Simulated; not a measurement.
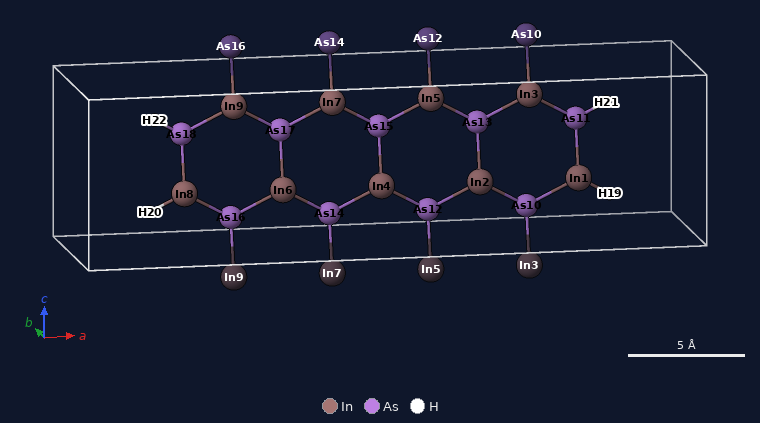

Figure 1. The starting structure (ball-and-stick view of the cell of the calculation, with the vacuum cut short, seen slightly off an axis; neighbours outside the cell are drawn fainter; atoms are numbered from 1 in the order of the input). An atom can appear more than once, as a periodic image.

# Run report: In9As9H4, geometry relaxation (part 1 of 3)

In9As9H4 (22 atoms in the cell), computed with DFT PBE, scalar-relativistic, plane waves, PAW.

The run did not end well. It belongs to a series of runs on one base structure; here: armchair ribbon, 9 formula units a period, edges capped with H. Figures and captions count atoms from 1; the log counts them from 0 in places.

### Input file
```yaml
crystal:
  lattice:
    - [29.4, 0.0, 0.0]
    - [0.0, 10.0, 0.0]
    - [0.0, 0.0, 7.5513126876]
  atoms:
    - { symbol: In, position: [0.7965817968, 0.466904714, 0.3333333333] }
    - { symbol: In, position: [0.6482908984, 0.466904714, 0.3333333333] }
    - { symbol: In, position: [0.7224363476, 0.466904714, 0.8333333333] }
    - { symbol: In, position: [0.5, 0.466904714, 0.3333333333] }
    - { symbol: In, position: [0.5741454492, 0.466904714, 0.8333333333] }
    - { symbol: In, position: [0.3517091016, 0.466904714, 0.3333333333] }
    - { symbol: In, position: [0.4258545508, 0.466904714, 0.8333333333] }
    - { symbol: In, position: [0.2034182032, 0.466904714, 0.3333333333] }
    - { symbol: In, position: [0.2775636524, 0.466904714, 0.8333333333] }
    - { symbol: As, position: [0.7224363476, 0.533095286, 0.1666666667] }
    - { symbol: As, position: [0.7965817968, 0.533095286, 0.6666666667] }
    - { symbol: As, position: [0.5741454492, 0.533095286, 0.1666666667] }
    - { symbol: As, position: [0.6482908984, 0.533095286, 0.6666666667] }
    - { symbol: As, position: [0.4258545508, 0.533095286, 0.1666666667] }
    - { symbol: As, position: [0.5, 0.533095286, 0.6666666667] }
    - { symbol: As, position: [0.2775636524, 0.533095286, 0.1666666667] }
    - { symbol: As, position: [0.3517091016, 0.533095286, 0.6666666667] }
    - { symbol: As, position: [0.2034182032, 0.533095286, 0.6666666667] }
    - { symbol: H, position: [0.846151156, 0.5111559023, 0.2219096391] }
    - { symbol: H, position: [0.153848844, 0.5111559023, 0.2219096391] }
    - { symbol: H, position: [0.8398837657, 0.4944390755, 0.7640023076] }
    - { symbol: H, position: [0.1601162343, 0.4944390755, 0.7640023076] }
basis:
  ecutwfc: 420
kpoints:
  mp_grid: { grid: [1, 1, 5] }
hamiltonian:
  xc: pbe
scf:
  occupations: { method: gaussian, width: 0.05 }
output:
  forces: true
  stress: true
  eigenvalues: true
  populations: true
  write_density: true
  write_potential: true
  elf: true
  volumetric_format: npy
relax:
  adjacent_minimum: "off"
  f_tol: 0.02
  max_steps: 45
  cell: { fix: [a, b, alpha, beta, gamma], stress_tol: 0.03 }
```

Hardware: 4 threads of Arm Neoverse V1, 24 GiB of memory available, shared host.

Command:
```bash
dft run input.yaml --threads 4 --pin off --max-ram 11264MiB --backend cpu --events-out ev --progress --plain --runs-dir out
```

### The program's output
```
Engine: dft, aarch64-unknown-linux-gnu
Pseudopotentials: kind: paw
Pseudopotential: In, paw, valence charge 13, recommended cutoff 420 eV (normal), In.paw
Pseudopotential: As, paw, valence charge 15, recommended cutoff 420 eV (normal), As.paw
Pseudopotential: H, paw, valence charge 1, recommended cutoff 420 eV (normal), H.paw
Functional definition: PBE
  parameter kappa = 0.804
  parameter beta = 0.06672455060314922
  exchange = pbe_x(kappa = kappa, mu = beta*pi^2/3)
  correlation = pbe_c(beta = beta)
Crystal: 22 atoms, lattice volume = 2220.086 Å³
Basis set: ecut = 420 eV, 43459 PW (Γ), exchange–correlation on 400×144×108 points (8 copies of the dense FFT grid, shifted against one another)
Bands: 154, of which v1, the nominal top of the filled ones, is band 128 counted from 1 (127 counted from 0)
Symmetry: 2 space group operations
Space group: Pm (ITA 6), of the structure as read, at distance tolerance 1.3e-4 Å
k-points: 3 of 5 (time reversal used)
Non-local potential: In, projectors of the file, l = 0: 2, l = 1: 2, l = 2: 2, l = 3: 2
Non-local potential: As, projectors of the file, l = 0: 2, l = 1: 2, l = 2: 3, l = 3: 1
Non-local potential: H, projectors of the file, l = 0: 2, l = 1: 1
PAW form: soft (Blöchl's): semilocal exchange-correlation on the pseudo side does not see the compensation charge
PAW one-centre angular grid: In, 590 points (default); XC on 64 Gauss nodes
PAW one-centre angular grid: As, 590 points (default); XC on 64 Gauss nodes
PAW one-centre angular grid: H, 110 points (default); XC on 64 Gauss nodes
Initial density: superposition of atomic densities (neutral atoms: chi_scale 0, normalization atom), corrected by the library's trained network
Initial wavefunctions: pseudopotential atomic-orbital guess
Functional: x = pbe(κ = 0.804, μ = 0.2195149727645171), c = pbe(β = 0.06672455060314922)
SCF iter   1: F=—  HF=-94144.388077 eV  |F-HF|=—  |Δ(HF+E_count)|=         —  Δρ=1.86e-3  dr2=1.34e-1  ethr=1.77e-3  ⟨swp⟩=6.3  Hψ=1865  notcnv=0  defer=21
preconditioner: auto → Resta (q_TF=auto, 1.903 Å⁻¹)  ε∞=1.6  [insulator: Δε(μ)=1.216 eV  Ē_g=12.786 eV  σ=0.050 eV  W_gap=1.00  n_scr=266 (ndim 8)  ℏωp=10.2 eV  f_vac=0.675  D(μ)=0.00/eV (n_scr^D=0)  ε∞_Penn≈1.6  vacuum switching on, ρ_ref=1.2e-2 e/Å³]
SCF iter   2: F=—  HF=-94144.403315 eV  |F-HF|=—  |Δ(HF+E_count)|=   1.52e-2  Δρ=8.42e-4  dr2=4.53e-2  ethr=5.25e-5  ⟨swp⟩=3.0  Hψ=808  notcnv=0  defer=51
SCF iter   3: F=—  HF=-94144.417016 eV  |F-HF|=—  |Δ(HF+E_count)|=   1.37e-2  Δρ=5.79e-4  dr2=6.20e-2  ethr=1.77e-5  ⟨swp⟩=2.3  Hψ=526  notcnv=0  defer=51
SCF iter   4: F=—  HF=-94144.411238 eV  |F-HF|=—  |Δ(HF+E_count)|=   5.78e-3  Δρ=2.09e-4  dr2=2.06e-3  ethr=1.77e-5  ⟨swp⟩=2.0  Hψ=503  notcnv=0  defer=51
SCF iter   5: F=—  HF=-94144.412313 eV  |F-HF|=—  |Δ(HF+E_count)|=   1.07e-3  Δρ=8.70e-5  dr2=2.10e-4  ethr=8.05e-7  ⟨swp⟩=2.0  Hψ=610  notcnv=0  defer=51
SCF iter   6: F=—  HF=-94144.412538 eV  |F-HF|=—  |Δ(HF+E_count)|=   2.25e-4  Δρ=2.71e-5  dr2=1.95e-5  ethr=8.19e-8  ⟨swp⟩=2.0  Hψ=639  notcnv=0  defer=51
SCF iter   7: F=—  HF=-94144.412601 eV  |F-HF|=—  |Δ(HF+E_count)|=   6.34e-5  Δρ=8.82e-6  dr2=5.07e-6  ethr=7.63e-9  ⟨swp⟩=2.0  Hψ=525  notcnv=0  defer=51
SCF iter   8: F=—  HF=-94144.412603 eV  |F-HF|=—  |Δ(HF+E_count)|=   2.12e-6  Δρ=4.14e-6  dr2=1.12e-6  ethr=1.98e-9  ⟨swp⟩=2.0  Hψ=523  notcnv=0  defer=51
SCF iter   9: F=-94144.412604 eV  HF=-94144.412604 eV  |F-HF|=1.47e-7  |Δ(HF+E_count)|=   6.61e-7  Δρ=1.62e-6  dr2=8.46e-8  ethr=3.91e-11  ⟨swp⟩=19.0  Hψ=3860  notcnv=0
SCF 1 converged in 9 iterations: F = -94144.412604 eV  dr2 = 8.46e-8
  greatest PAW one-centre occupation: 0.999 electrons in one spin orbital (limit 2), on the As atom at site 17 (counted from 0), in its partial waves of l = 2
relax step   1: F+E_penalty+E_count = -94144.41260413 eV  Δ(F+E_penalty+E_count) = +0.000e0 eV  max|allowed force component| = 4.507e-1 eV/Å  Δτ_max = 0.0000 Å  P = -0.047 GPa  Ω = 2220.086 Å³  fix = [a, b, alpha, beta, gamma]  reactions: a -0.089, b +0.017 GPa; alpha +0.013 GPa/rad  (9 SCF iters, dr2 threshold 1.00e-7 eV, accepted)
Crystal: 22 atoms, lattice volume = 2216.541 Å³
Basis set: ecut = 420 eV, 43347 PW (Γ), exchange–correlation on 400×144×108 points (8 copies of the dense FFT grid, shifted against one another)
Initial density: handed on by an earlier stage of this run
Initial wavefunctions: those handed on with the density
iter 1 solved again at ethr=9.94e-5 eV; its pass at ethr=3.10e-3 eV (dr2=2.55e-1 eV) is discarded
SCF iter   1: F=—  HF=-94144.751342 eV  |F-HF|=—  |Δ(HF+E_count)|=         —  Δρ=3.97e-3  dr2=2.58e-1  ethr=9.94e-5  ⟨swp⟩=3.7  Hψ=1992  notcnv=0
preconditioner: auto → Resta (q_TF=auto, 1.904 Å⁻¹)  ε∞=1.6  [insulator: Δε(μ)=1.269 eV  Ē_g=12.819 eV  σ=0.050 eV  W_gap=1.00  n_scr=266 (ndim 8)  ℏωp=10.2 eV  f_vac=0.675  D(μ)=0.00/eV (n_scr^D=0)  ε∞_Penn≈1.6  vacuum switching on, ρ_ref=1.2e-2 e/Å³]
SCF iter   2: F=—  HF=-94144.715091 eV  |F-HF|=—  |Δ(HF+E_count)|=   3.63e-2  Δρ=1.92e-3  dr2=6.49e-2  ethr=9.94e-5  ⟨swp⟩=7.7  Hψ=1268  notcnv=0  defer=2
SCF iter   3: F=—  HF=-94144.721138 eV  |F-HF|=—  |Δ(HF+E_count)|=   6.05e-3  Δρ=8.55e-4  dr2=7.79e-2  ethr=2.53e-5  ⟨swp⟩=3.7  Hψ=643  notcnv=0  defer=16
SCF iter   4: F=—  HF=-94144.709971 eV  |F-HF|=—  |Δ(HF+E_count)|=   1.12e-2  Δρ=2.61e-4  dr2=6.75e-3  ethr=2.53e-5  ⟨swp⟩=2.3  Hψ=530  notcnv=0  defer=38
SCF iter   5: F=—  HF=-94144.709191 eV  |F-HF|=—  |Δ(HF+E_count)|=   7.81e-4  Δρ=1.12e-4  dr2=4.23e-4  ethr=2.63e-6  ⟨swp⟩=2.0  Hψ=485  notcnv=0  defer=38
SCF iter   6: F=—  HF=-94144.709212 eV  |F-HF|=—  |Δ(HF+E_count)|=   2.16e-5  Δρ=4.71e-5  dr2=6.10e-5  ethr=1.65e-7  ⟨swp⟩=2.0  Hψ=508  notcnv=0  defer=37
SCF iter   7: F=—  HF=-94144.709227 eV  |F-HF|=—  |Δ(HF+E_count)|=   1.49e-5  Δρ=1.55e-5  dr2=7.72e-6  ethr=2.38e-8  ⟨swp⟩=2.0  Hψ=525  notcnv=0  defer=37
iter 8 did not close the SCF: its close was put off until two iterations running show no level that it waits for move by more than its bar (scf_convergence_deferred on its scf_iter line)
SCF iter   8: F=-94144.709230 eV  HF=-94144.709230 eV  |F-HF|=2.46e-7  |Δ(HF+E_count)|=   2.53e-6  Δρ=5.20e-6  dr2=1.11e-6  ethr=8.59e-10  ⟨swp⟩=19.7  Hψ=4916  notcnv=0
SCF iter   9: F=-94144.709230 eV  HF=-94144.709230 eV  |F-HF|=1.48e-8  |Δ(HF+E_count)|=   2.53e-7  Δρ=1.85e-6  dr2=9.64e-8  ethr=4.32e-10  ⟨swp⟩=8.0  Hψ=3108  notcnv=0
SCF 2 converged in 9 iterations: F = -94144.709230 eV  dr2 = 9.64e-8
[... from here on the iterations of each SCF are left out, up to the last one ...]
relax step   2: F+E_penalty+E_count = -94144.70923005 eV  Δ(F+E_penalty+E_count) = -2.966e-1 eV  max|allowed force component| = 3.855e-1 eV/Å  Δτ_max = 0.1949 Å  P = -0.039 GPa  Ω = 2216.541 Å³  energy of the carried Pulay correction = +2.358e-4 eV  fix = [a, b, alpha, beta, gamma]  reactions: a -0.097, b +0.013 GPa; alpha -0.023 GPa/rad  (9 SCF iters, dr2 threshold 2.20e-6 eV, accepted)
Crystal: 22 atoms, lattice volume = 2214.726 Å³
Basis set: ecut = 420 eV, 43331 PW (Γ), exchange–correlation on 400×144×108 points (8 copies of the dense FFT grid, shifted against one another)
preconditioner: auto → Resta (q_TF=auto, 1.904 Å⁻¹)  ε∞=1.6  [insulator: Δε(μ)=1.278 eV  Ē_g=12.815 eV  σ=0.050 eV  W_gap=1.00  n_scr=266 (ndim 8)  ℏωp=10.2 eV  f_vac=0.675  D(μ)=0.00/eV (n_scr^D=0)  ε∞_Penn≈1.6  vacuum switching on, ρ_ref=1.2e-2 e/Å³]
SCF 3 converged in 8 iterations: F = -94144.867968 eV  dr2 = 2.22e-7
relax step   3: F+E_penalty+E_count = -94144.86796770 eV  Δ(F+E_penalty+E_count) = -1.587e-1 eV  max|allowed force component| = 3.505e-1 eV/Å  Δτ_max = 0.1945 Å  P = -0.033 GPa  Ω = 2214.726 Å³  energy of the carried Pulay correction = +3.568e-4 eV  fix = [a, b, alpha, beta, gamma]  reactions: a -0.090, b +0.017 GPa; alpha -0.017 GPa/rad  (8 SCF iters, dr2 threshold 2.20e-6 eV, accepted)
Crystal: 22 atoms, lattice volume = 2212.502 Å³
Basis set: ecut = 420 eV, 43255 PW (Γ), exchange–correlation on 400×144×108 points (8 copies of the dense FFT grid, shifted against one another)
preconditioner: auto → Resta (q_TF=auto, 1.905 Å⁻¹)  ε∞=1.6  [insulator: Δε(μ)=1.314 eV  Ē_g=12.817 eV  σ=0.050 eV  W_gap=1.00  n_scr=266 (ndim 8)  ℏωp=10.2 eV  f_vac=0.675  D(μ)=0.00/eV (n_scr^D=0)  ε∞_Penn≈1.6  vacuum switching on, ρ_ref=1.2e-2 e/Å³]
SCF 4 converged in 7 iterations: F = -94144.998772 eV  dr2 = 1.36e-6
relax step   4: F+E_penalty+E_count = -94144.99877166 eV  Δ(F+E_penalty+E_count) = -1.308e-1 eV  max|allowed force component| = 1.890e-1 eV/Å  Δτ_max = 0.1950 Å  P = -0.019 GPa  Ω = 2212.502 Å³  energy of the carried Pulay correction = +5.050e-4 eV  fix = [a, b, alpha, beta, gamma]  reactions: a -0.051, b +0.006 GPa; alpha -0.013 GPa/rad  (7 SCF iters, dr2 threshold 2.20e-6 eV, accepted)
Crystal: 22 atoms, lattice volume = 2211.839 Å³
Basis set: ecut = 420 eV, 43239 PW (Γ), exchange–correlation on 400×144×108 points (8 copies of the dense FFT grid, shifted against one another)
preconditioner: auto → Resta (q_TF=auto, 1.905 Å⁻¹)  ε∞=1.6  [insulator: Δε(μ)=1.305 eV  Ē_g=12.816 eV  σ=0.050 eV  W_gap=1.00  n_scr=266 (ndim 8)  ℏωp=10.2 eV  f_vac=0.676  D(μ)=0.00/eV (n_scr^D=0)  ε∞_Penn≈1.6  vacuum switching on, ρ_ref=1.2e-2 e/Å³]
SCF 5 converged in 8 iterations: F = -94145.071714 eV  dr2 = 1.93e-7
relax step   5: F+E_penalty+E_count = -94145.07171393 eV  Δ(F+E_penalty+E_count) = -7.294e-2 eV  max|allowed force component| = 1.495e-1 eV/Å  Δτ_max = 0.2000 Å  P = -0.013 GPa  Ω = 2211.839 Å³  energy of the carried Pulay correction = +5.492e-4 eV  fix = [a, b, alpha, beta, gamma]  reactions: a -0.037, b +0.015 GPa; alpha -0.005 GPa/rad  (8 SCF iters, dr2 threshold 2.20e-6 eV, accepted)
Crystal: 22 atoms, lattice volume = 2208.720 Å³
Basis set: ecut = 420 eV, 43199 PW (Γ), exchange–correlation on 400×144×108 points (8 copies of the dense FFT grid, shifted against one another)
preconditioner: auto → Resta (q_TF=auto, 1.905 Å⁻¹)  ε∞=1.6  [insulator: Δε(μ)=1.303 eV  Ē_g=12.816 eV  σ=0.050 eV  W_gap=1.00  n_scr=266 (ndim 8)  ℏωp=10.2 eV  f_vac=0.675  D(μ)=0.00/eV (n_scr^D=0)  ε∞_Penn≈1.6  vacuum switching on, ρ_ref=1.2e-2 e/Å³]
SCF 6 converged in 8 iterations: F = -94145.139782 eV  dr2 = 3.20e-7
relax step   6: F+E_penalty+E_count = -94145.13978202 eV  Δ(F+E_penalty+E_count) = -6.807e-2 eV  max|allowed force component| = 6.557e-2 eV/Å  Δτ_max = 0.1954 Å  P = -0.012 GPa  Ω = 2208.720 Å³  energy of the carried Pulay correction = +7.575e-4 eV  fix = [a, b, alpha, beta, gamma]  reactions: a -0.047, b +0.019 GPa; alpha +0.001 GPa/rad  (8 SCF iters, dr2 threshold 1.40e-6 eV, accepted)
Crystal: 22 atoms, lattice volume = 2207.128 Å³
Basis set: ecut = 420 eV, 43191 PW (Γ), exchange–correlation on 400×144×108 points (8 copies of the dense FFT grid, shifted against one another)
preconditioner: auto → Resta (q_TF=auto, 1.905 Å⁻¹)  ε∞=1.6  [insulator: Δε(μ)=1.283 eV  Ē_g=12.805 eV  σ=0.050 eV  W_gap=1.00  n_scr=266 (ndim 8)  ℏωp=10.2 eV  f_vac=0.675  D(μ)=0.00/eV (n_scr^D=0)  ε∞_Penn≈1.6  vacuum switching on, ρ_ref=1.2e-2 e/Å³]
SCF 7 converged in 9 iterations: F = -94145.189668 eV  dr2 = 3.66e-8
relax step   7: F+E_penalty+E_count = -94145.18966815 eV  Δ(F+E_penalty+E_count) = -4.989e-2 eV  max|allowed force component| = 1.918e-1 eV/Å  Δτ_max = 0.1960 Å  P = -0.042 GPa  Ω = 2207.128 Å³  energy of the carried Pulay correction = +8.639e-4 eV  fix = [a, b, alpha, beta, gamma]  reactions: a -0.087, b -0.009 GPa; alpha -0.015 GPa/rad  (9 SCF iters, dr2 threshold 2.69e-7 eV, accepted)
Crystal: 22 atoms, lattice volume = 2204.540 Å³
Basis set: ecut = 420 eV, 43127 PW (Γ), exchange–correlation on 400×144×108 points (8 copies of the dense FFT grid, shifted against one another)
preconditioner: auto → Resta (q_TF=auto, 1.906 Å⁻¹)  ε∞=1.6  [insulator: Δε(μ)=1.274 eV  Ē_g=12.828 eV  σ=0.050 eV  W_gap=1.00  n_scr=266 (ndim 8)  ℏωp=10.2 eV  f_vac=0.675  D(μ)=0.00/eV (n_scr^D=0)  ε∞_Penn≈1.6  vacuum switching on, ρ_ref=1.2e-2 e/Å³]
SCF 8 converged in 9 iterations: F = -94145.198584 eV  dr2 = 7.23e-8
relax step   8: F+E_penalty+E_count = -94145.19858417 eV  Δ(F+E_penalty+E_count) = -8.916e-3 eV  max|allowed force component| = 6.446e-1 eV/Å  Δτ_max = 0.1984 Å  P = +0.042 GPa  Ω = 2204.540 Å³  energy of the carried Pulay correction = +1.037e-3 eV  fix = [a, b, alpha, beta, gamma]  reactions: a -0.020, b +0.139 GPa; alpha +0.021 GPa/rad  (9 SCF iters, dr2 threshold 2.20e-6 eV, accepted)
Crystal: 22 atoms, lattice volume = 2200.920 Å³
Basis set: ecut = 420 eV, 43039 PW (Γ), exchange–correlation on 400×144×108 points (8 copies of the dense FFT grid, shifted against one another)
iter 1 solved again at ethr=9.55e-5 eV; its pass at ethr=3.10e-3 eV (dr2=2.45e-1 eV) is discarded
```

The PBE cell relaxation behind this (22 atoms in its input) was stopped at its time limit after 8.9 min of wall time on 4 threads of Arm Neoverse V1. The machine was shared, and the program was a development build.
